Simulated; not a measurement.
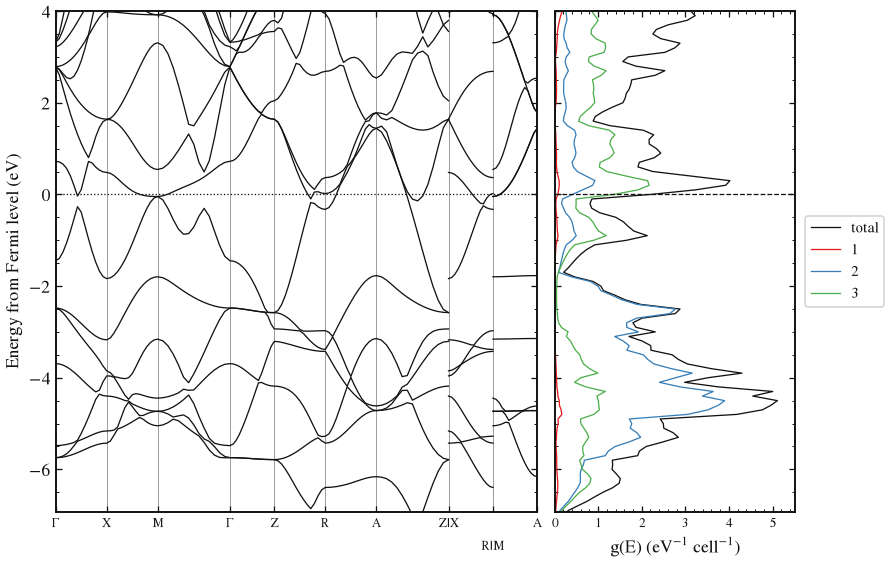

Band structure and density of states. Energies are counted from the Fermi level. The partial curves are projected on Löwdin-orthogonalised atomic shells; they sum to less than the total at higher energies, where shells without a projector contribute.

System: SrAl$_{2}$O$_{2}$, space group P4/mmm (No. 123), 5 atoms in the cell.

DFT PBE, scalar-relativistic, plane waves, PAW, no spin polarisation, 10×10×8 k mesh, Gaussian smearing of 0.1 eV.

### Assign each number in the legend. The candidates: Al, O, Sr.

1 is Sr; 2 is O; 3 is Al.

### Metal, semiconductor or insulator?

A metal: 2 bands cross the Fermi level along this path.

The structure is an invented one, so it need not be a known or stable phase.

The PBE single point behind this (5 atoms in its input) took 2.2 min on one thread of Intel Xeon at 2.7 GHz, with a peak memory of 0.51 GiB. The host was shared, so the time is rough. The program was a development build.
